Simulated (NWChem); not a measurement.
# One shape, several levels: H2S2

We compute a comparison of 5 runs (HF/3-21G, CAM-B3LYP/3-21G, BLYP/6-31G, B3LYP/6-31G*, wB97X/6-311G**) of H2S2. 

The calculation is run with NWChem 7.3.0.

## (1) Starting point

H2S2: 4 atoms, total charge 0, spin state singlet. Geometry: relaxed at GFN2-xTB.

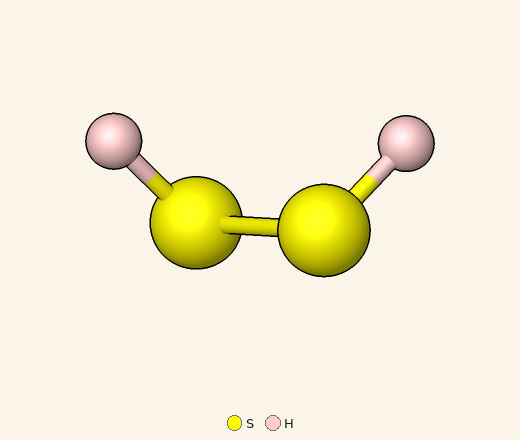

The structure, seen from a chosen angle (sulfur yellow, hydrogen pink).

## (2) Energy and forces at HF/3-21G (run 1)

Input file h2s2.nw:

```
start h2s2
title "H2S2"
memory stack 880 mb heap 220 mb global 1100 mb

geometry units bohr noautosym nocenter noautoz
  S     -0.80763115    -0.96719963    -1.68930177
  S     -0.79842818     1.35589739     1.39968235
  H      1.33580960    -0.14711518    -2.75848992
  H      0.27024973    -0.24156369     3.04810934
end

basis spherical bse
  S library 3-21G
  H library 3-21G
end

scf
  thresh 1e-08
  maxiter 80
end

task scf gradient
```

On the command line:

```sh
$ nwchem h2s2.nw > h2s2.out
```

The log of the run:

```text
[...]
  functions       =    30
[...]
  wavefunction    = RHF
[...]
         Total SCF energy =   -792.241663087351
      One-electron energy =  -1265.986831982648
      Two-electron energy =    388.186798974303
 Nuclear repulsion energy =     85.558369920994
        Time for solution =      0.6s
[...]
                         RHF ENERGY GRADIENTS
    atom               coordinates                        gradient
                 x          y          z           x          y          z
   1 S      -0.807631  -0.967200  -1.689302    0.003581   0.043649   0.060792
   2 S      -0.798428   1.355897   1.399682    0.003655  -0.045450  -0.059618
   3 H       1.335810  -0.147115  -2.758490   -0.004588   0.001206   0.005127
   4 H       0.270250  -0.241564   3.048109   -0.002648   0.000595  -0.006301
[...]
```

Run time: 1.4 s. Hardware: 1 thread of Intel Xeon Platinum 8259CL at 2.50GHz (Skylake/Cascade Lake), shared host; peak memory 0.099 GiB.

## (3) Energy and forces at CAM-B3LYP/3-21G (run 2)

Input file nw.xyz:

```xyz
4
H2S2
S     -0.427380    -0.511820    -0.893940
S     -0.422510     0.717510     0.740680
H      0.706880    -0.077850    -1.459730
H      0.143010    -0.127830     1.612990
```

Input file run.py:

```python
from ase.io import read
from ase.calculators.nwchem import NWChem

system = read('nw.xyz')

calc = NWChem(
    label='nw',
    theory='dft',
    memory='2200 mb',
    basis='3-21G',
    basispar='spherical bse',
    dft={'xc': 'xcamb88 1.00 lyp 0.81 vwn_5 0.19 hfexch 1.00', 'cam': '0.33 cam_alpha 0.19 cam_beta 0.46', 'mult': '1', 'grid': 'xfine', 'convergence': 'energy 1e-08', 'direct': None, 'iterations': '100', 'mulliken': None, 'print': 'low'},
)
system.calc = calc

forces = system.get_forces()
print("Total energy (eV):", round(system.get_potential_energy(), 6))
print("forces (eV/A):")
for s, f in zip(system.symbols, forces):
    print(f"{s:2s} {f[0]:10.5f} {f[1]:10.5f} {f[2]:10.5f}")
```

On the command line:

```sh
$ export ASE_NWCHEM_COMMAND="nwchem PREFIX.nwi > PREFIX.nwo"
$ python run.py
```

The log of the run:

```text
Total energy (eV): -21594.773528
forces (eV/A):
S    -0.59758   -2.33420   -2.77026
S    -0.37476    2.57167    2.60113
H     0.63805    0.11961   -0.43395
H     0.33429   -0.35707    0.60308
```

The calculator wrote nw.nwi:

```
title "nw"

permanent_dir nw

scratch_dir nw

start nw

geometry units angstrom nocenter noautosym noautoz
  S  -4.2737999999999998e-01 -5.1182000000000005e-01 -8.9393999999999996e-01
  S  -4.2251000000000000e-01 7.1750999999999998e-01 7.4068000000000001e-01
  H  7.0687999999999995e-01 -7.7850000000000003e-02 -1.4597300000000000e+00
  H  1.4301000000000000e-01 -1.2783000000000000e-01 1.6129899999999999e+00
end

memory 2200 mb

basis spherical bse noprint
   * library 3-21G
end

dft
  xc xcamb88 1.00 lyp 0.81 vwn_5 0.19 hfexch 1.00
  cam 0.33 cam_alpha 0.19 cam_beta 0.46
  mult 1
  grid xfine
  convergence energy 1e-08
  direct
  iterations 100
  mulliken
  print low
end

task dft gradient
```

nw.nwo:

```text
Northwest Computational Chemistry Package (NWChem) 7.3.0
             --------------------------------------------------------

           Job information
           ---------------

    nwchem branch   = 7.3.0
    use scalapack   = T
    input           = nw.nwi
    prefix          = nw.
    data base       = nw/nw.db
    status          = startup
    nproc           =        1

           Memory information
           ------------------

    heap     =     72089594 doubles =      550.0 Mbytes
    stack    =     72089599 doubles =      550.0 Mbytes
    global   =    144179200 doubles =     1100.0 Mbytes (distinct from heap & stack)
    total    =    288358393 doubles =     2200.0 Mbytes
    verify   = yes
    hardfail = no

[... 35 lines left out ...]
            Nuclear Dipole moment (a.u.)
[... 62 lines left out ...]
   convergence    iter        energy       DeltaE   RMS-Dens  Diis-err    time
[... 9 lines left out ...]
         Total DFT energy =     -793.593296157951
      One electron energy =    -1266.439794476174
           Coulomb energy =      439.333425788432
    Exchange-Corr. energy =      -52.045303592809
 Nuclear repulsion energy =       85.558376122599
[... 31 lines left out ...]
                         DFT ENERGY GRADIENTS

    atom               coordinates                        gradient
                 x          y          z           x          y          z
   1 S      -0.807631  -0.967200  -1.689302    0.011621   0.045393   0.053873
   2 S      -0.798428   1.355897   1.399682    0.007288  -0.050011  -0.050584
   3 H       1.335810  -0.147115  -2.758490   -0.012408  -0.002326   0.008439
   4 H       0.270250  -0.241564   3.048109   -0.006501   0.006944  -0.011728

 Task  times  cpu:        6.0s     wall:        6.0s
 Total times  cpu:        6.0s     wall:        6.0s
```

Wall time 7.5 s (1 thread of Intel Xeon Platinum 8259CL at 2.50GHz (Skylake/Cascade Lake), shared host); peak memory 0.12 GiB.

Run 3 isn't shown in full; the table further down has it.

## (4) Energy and forces at B3LYP/6-31G(d) (Cartesian functions) (run 4)

Input file h2s2.xyz:

```xyz
4
H2S2
S     -0.427380    -0.511820    -0.893940
S     -0.422510     0.717510     0.740680
H      0.706880    -0.077850    -1.459730
H      0.143010    -0.127830     1.612990
```

Input file run.py:

```python
from ase.io import read
from ase.calculators.nwchem import NWChem

system = read('h2s2.xyz')

calc = NWChem(
    label='h2s2',
    theory='dft',
    memory='2200 mb',
    basis='6-31G*',
    dft={'xc': 'b3lyp', 'mult': '1', 'grid': 'xfine', 'convergence': 'energy 1e-08', 'iterations': '100', 'mulliken': None},
)
system.calc = calc

forces = system.get_forces()
print(f"energy = {system.get_potential_energy():.6f} eV")
print("forces (eV/A):")
for s, f in zip(system.symbols, forces):
    print(f"{s:2s} {f[0]:10.5f} {f[1]:10.5f} {f[2]:10.5f}")
print("dipole (e A):", system.get_dipole_moment().round(4))
```

On the command line:

```sh
$ export ASE_NWCHEM_COMMAND="nwchem PREFIX.nwi > PREFIX.nwo"
$ python run.py
```

The log of the run:

```text
energy = -21702.998389 eV
forces (eV/A):
S    -0.30997   -0.53818   -0.62961
S    -0.22970    0.67106    0.53787
H     0.34221    0.02566   -0.22888
H     0.19746   -0.15853    0.32062
dipole (e A): [ 0.2906 -0.0706  0.0521]
```

The calculator wrote h2s2.nwi:

```
title "h2s2"

permanent_dir h2s2

scratch_dir h2s2

start h2s2

geometry units angstrom nocenter noautosym noautoz
  S  -4.2737999999999998e-01 -5.1182000000000005e-01 -8.9393999999999996e-01
  S  -4.2251000000000000e-01 7.1750999999999998e-01 7.4068000000000001e-01
  H  7.0687999999999995e-01 -7.7850000000000003e-02 -1.4597300000000000e+00
  H  1.4301000000000000e-01 -1.2783000000000000e-01 1.6129899999999999e+00
end

memory 2200 mb

basis noprint
   * library 6-31G*
end

dft
  xc b3lyp
  mult 1
  grid xfine
  convergence energy 1e-08
  iterations 100
  mulliken
end

task dft gradient
```

h2s2.nwo:

```text
Northwest Computational Chemistry Package (NWChem) 7.3.0
             --------------------------------------------------------

           Job information
           ---------------

    nwchem branch   = 7.3.0
    use scalapack   = T
    input           = h2s2.nwi
    prefix          = h2s2.
    data base       = h2s2/h2s2.db
    status          = startup
    nproc           =        1

           Memory information
           ------------------

    heap     =     72089594 doubles =      550.0 Mbytes
    stack    =     72089599 doubles =      550.0 Mbytes
    global   =    144179200 doubles =     1100.0 Mbytes (distinct from heap & stack)
    total    =    288358393 doubles =     2200.0 Mbytes
    verify   = yes
    hardfail = no

[... 89 lines left out ...]
  convergence criterion.
[... 39 lines left out ...]
          Spatial weights used:  Erf1
[... 31 lines left out ...]
 Total energy =    -796.359308
[... 44 lines left out ...]
         Total DFT energy =     -797.570486457805
[... 3 lines left out ...]
 Nuclear repulsion energy =       85.558376122599
[... 369 lines left out ...]
          Convergence on gradient requested:  5.00D-04
[... 26 lines left out ...]
          total energy or number of iterations.
[... 26 lines left out ...]
                         DFT ENERGY GRADIENTS

    atom               coordinates                        gradient
                 x          y          z           x          y          z
   1 S      -0.807631  -0.967200  -1.689302    0.006028   0.010466   0.012244
   2 S      -0.798428   1.355897   1.399682    0.004467  -0.013050  -0.010460
   3 H       1.335810  -0.147115  -2.758490   -0.006655  -0.000499   0.004451
   4 H       0.270250  -0.241564   3.048109   -0.003840   0.003083  -0.006235

                 ----------------------------------------
                 |  Time  |  1-e(secs)   |  2-e(secs)   |
                 ----------------------------------------
                 |  CPU   |       0.00   |       0.65   |
                 ----------------------------------------
                 |  WALL  |       0.00   |       0.65   |
                 ----------------------------------------

 Task  times  cpu:       11.0s     wall:       11.0s
 Total times  cpu:       11.0s     wall:       11.0s
```

It took 13 s on 1 thread of Intel Xeon Platinum 8259CL at 2.50GHz (Skylake/Cascade Lake), shared host; peak memory 0.13 GiB.

## (5) Energy and forces at wB97X/6-311G(d,p) (run 5)

Input file h2s2.nw:

```
start h2s2
memory total 2200 mb

geometry noautosym nocenter noautoz
   S       -0.427380      -0.511820      -0.893940
   S       -0.422510       0.717510       0.740680
   H        0.706880      -0.077850      -1.459730
   H        0.143010      -0.127830       1.612990
end

basis spherical bse
   S library 6-311G**
   H library 6-311G**
end

dft
   xc wb97x
   grid xfine
   convergence energy 1e-08
   iterations 100
   mulliken
   noprint "final vectors analysis"
end

task dft gradient
```

On the command line:

```sh
$ nwchem h2s2.nw > h2s2.out
```

The log of the run:

```text
[...]
          Wavefunction type:  closed shell.
          No. of atoms     :     4
          No. of electrons :    34
[...]
          Charge           :     0
          Spin multiplicity:     1
[...]
          AO basis - number of functions:    64
[...]
              XC Information
              --------------
                       wb97x  Method XC Functional
                     Hartree-Fock (Exact) Exchange  1.000
                         wb97x Exchange Functional  1.000
                      wb97x Correlation Functional  1.000
[...]
 d= 0,ls=0.0,diis     1   -797.5494364148 -8.83D+02  5.53D-03  1.08D+00     4.5
[...]
 d= 0,ls=0.0,diis     8   -797.5841291421 -7.60D-09  2.41D-06  2.48D-09    29.1
         Total DFT energy =     -797.584129142112
      One electron energy =    -1271.336712798132
           Coulomb energy =      440.323390101764
    Exchange-Corr. energy =      -52.129182568343
 Nuclear repulsion energy =       85.558376122599
[...]
      Total Density - Mulliken Population Analysis
     ---------------------------------------------
    Atom       Charge   Shell Charges
 -----------   ------   -------------------------------------------------------
    1 S   16    16.09   0.78  1.19  0.93  1.06  1.10  0.83  1.86  4.02  1.03  2.63  0.60  0.07
    2 S   16    16.09   0.78  1.19  0.93  1.06  1.10  0.83  1.86  4.02  1.03  2.63  0.60  0.07
    3 H    1     0.91   0.24  0.54  0.09  0.03
    4 H    1     0.91   0.24  0.54  0.09  0.03
[...]
  wavefunction    = closed shell
[...]
                         DFT ENERGY GRADIENTS
    atom               coordinates                        gradient
                 x          y          z           x          y          z
   1 S      -0.807631  -0.967200  -1.689302    0.001771   0.005263   0.007686
   2 S      -0.798428   1.355897   1.399682    0.001732  -0.006151  -0.007162
   3 H       1.335810  -0.147115  -2.758490   -0.001981   0.000369   0.000831
   4 H       0.270250  -0.241564   3.048109   -0.001522   0.000519  -0.001356
[...]
```

Wall time 38 s (1 thread of Intel Xeon Platinum 8259CL at 2.50GHz (Skylake/Cascade Lake), shared host); peak memory 0.12 GiB.

## (6) Overview of the runs

| run | level | iteration cap | module | energy (Eh) | dipole moment (D) | HOMO energy (eV) | LUMO energy (eV) | wall time |
| --- | --- | --- | --- | --- | --- | --- | --- | --- |
| 1 | HF/3-21G | 80 | scf | -792.241663 | 1.94 | -10.74 | 2.61 | 1.4 s |
| 2 | CAM-B3LYP/3-21G | 100 | dft | -793.593296 | – | – | – | 7.5 s |
| 3 | BLYP/6-31G | 100 | dft | -797.455525 | 1.83 | -6.07 | -1.86 | 6.9 s |
| 4 | B3LYP/6-31G* (Cartesian functions) | 100 | dft | -797.570486 | 1.46 | -7.16 | -1.10 | 13 s |
| 5 | wB97X/6-311G** | 100 | dft | -797.584129 | 1.52 | – | – | 38 s |

## (7) Results

| quantity | value |
| --- | --- |
| run 5: total energy | -797.58413 Eh |
| run 5: dipole moment | 1.52 D |
| run 5: largest force on an atom | 0.494 eV/Å |

Over runs 1, 3, 4, 5 the dipole moment (its size) runs from 1.46 D (B3LYP/6-31G*) to 1.94 D (HF/3-21G). The two ends differ in method and basis. Over runs 1, 3, 4 the HOMO–LUMO gap runs from 4.21 eV (BLYP/6-31G) to 13.35 eV (HF/3-21G). Totals of different functionals can't be ranked against each other. All runs together took 67 s, the longest 38 s.
